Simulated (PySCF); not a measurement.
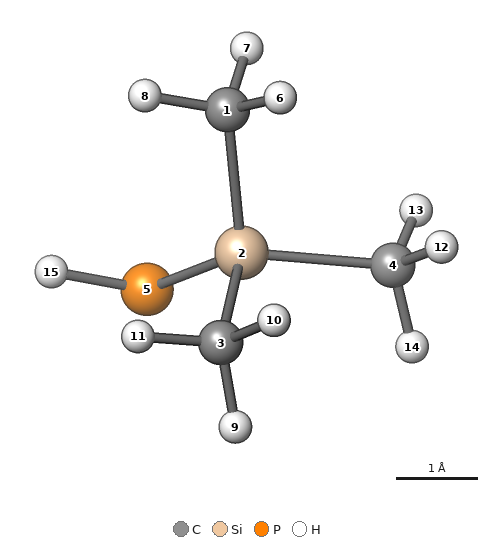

Fig. 1: The input geometry (ball-and-stick view, seen at a tilt; atoms are numbered from 1 in the order of the input).

C₃H₁₀PSi (charge −1): NMR shielding calculation

- system: C₃H₁₀PSi, charge −1, SMILES C[Si](C)(C)[PH-]
- method: GIAO HCTH407/cc-pVDZ NMR shielding, non-relativistic, gas phase (PySCF 2.14.0)

Some settings of this run were made unusual or wrong on purpose. The geometry comes from this level: GFN2-xTB. Figures and captions count atoms from 1; the log counts them from 0 in places.

## The input
```
{"job": {"kind": "nmr", "xc": "HCTH407", "basis": "cc-pVDZ", "pop": false, "scf": {"aux": "def2-universal-jfit", "max_cycle": 54}}, "charge": -1, "multiplicity": 1}
C     -0.271143     1.464114    -0.904464
Si     0.269845     0.108279     0.362271
C      0.734532    -1.351434    -0.815960
C     -1.376677    -0.455437     1.156031
P      1.704680     0.667707     1.875589
H     -1.022294     1.102575    -1.603603
H     -0.681214     2.328154    -0.388843
H      0.583178     1.807298    -1.482350
H      0.957597    -2.247591    -0.243758
H     -0.063460    -1.590359    -1.515729
H      1.622233    -1.107769    -1.393975
H     -2.111551    -0.740049     0.407487
H     -1.799458     0.341369     1.758812
H     -1.210557    -1.306550     1.807940
H      2.659876     0.987681     0.958639
```

The first line tells a small driver script what to run in PySCF; the rest is the geometry in Å.

Hardware: 1 CPU thread, shared host.

Command:
```bash
OMP_NUM_THREADS=1 python <driver script> task.json out
```

## The program's output
```
final grid: 111200 points
cycle   1  E = -751.1191608406  dE =  9.154e-02  |g| = 7.766e-01  |ddm| = 7.193e+00
cycle   2  E = -750.9422936913  dE =  1.769e-01  |g| = 1.091e+00  |ddm| = 4.708e+00
cycle   3  E = -751.3113312927  dE = -3.690e-01  |g| = 9.400e-02  |ddm| = 2.607e+00
cycle   4  E = -751.3139592991  dE = -2.628e-03  |g| = 4.537e-02  |ddm| = 3.565e-01
cycle   5  E = -751.3147725261  dE = -8.132e-04  |g| = 1.016e-02  |ddm| = 1.317e-01
cycle   6  E = -751.3148136513  dE = -4.113e-05  |g| = 2.122e-03  |ddm| = 2.550e-02
cycle   7  E = -751.3148148079  dE = -1.157e-06  |g| = 1.024e-03  |ddm| = 6.113e-03
cycle   8  E = -751.3148150875  dE = -2.796e-07  |g| = 2.924e-04  |ddm| = 2.161e-03
cycle   9  E = -751.3148151143  dE = -2.684e-08  |g| = 3.775e-05  |ddm| = 7.138e-04
cycle  10  E = -751.3148151147  dE = -4.220e-10  |g| = 1.469e-05  |ddm| = 1.222e-04
converged SCF energy = -751.3148151147

GIAO shielding tensors (ppm)
atom      isotropic    diamagn.    paramagn.     s11        s22        s33       span
  0 C      184.412     243.033     -58.621    172.778    181.325    199.131     26.353
  1 Si     405.489     883.585    -478.096    341.197    396.094    479.175    137.978
  2 C      184.396     243.023     -58.626    172.684    181.344    199.161     26.478
  3 C      190.088     241.989     -51.901    183.308    186.382    200.575     17.267
  4 P      727.812     971.391    -243.579    651.509    700.540    831.388    179.879
  5 H       31.681      32.202      -0.521     27.472     29.386     38.185     10.713
  6 H       32.155      31.203       0.951     29.600     29.726     37.138      7.538
  7 H       32.019      31.614       0.404     29.502     30.224     36.330      6.828
  8 H       32.161      31.207       0.954     29.616     29.733     37.135      7.519
  9 H       31.680      32.204      -0.525     27.468     29.379     38.192     10.725
 10 H       32.022      31.618       0.404     29.515     30.216     36.334      6.818
 11 H       32.328      31.657       0.671     28.832     29.942     38.210      9.378
 12 H       31.748      30.703       1.045     28.056     30.000     37.187      9.131
 13 H       31.743      30.703       1.040     28.055     29.997     37.178      9.123
 14 H       35.434      34.283       1.151     28.157     33.123     45.023     16.866
```

## Outcome

```csv
quantity,value
outcome,converged
total energy,−751.314815 hartree
HOMO,1.47 eV
LUMO,4.45 eV
"isotropic shielding, C",184.4 to 190.1 ppm
"isotropic shielding, Si",405.5 ppm
"isotropic shielding, P",727.8 ppm
"isotropic shielding, H",31.7 to 35.4 ppm
wall time,55 s
peak memory,0.76 GiB
```

## Diagnosis

Some settings of this run were drawn to be unusual or wrong. It converged; results that depend on the unusual settings are not reference values. The highest filled orbital lies above zero: either the extra electron isn't bound at this level, or the self-interaction error of the functional lifts the level.
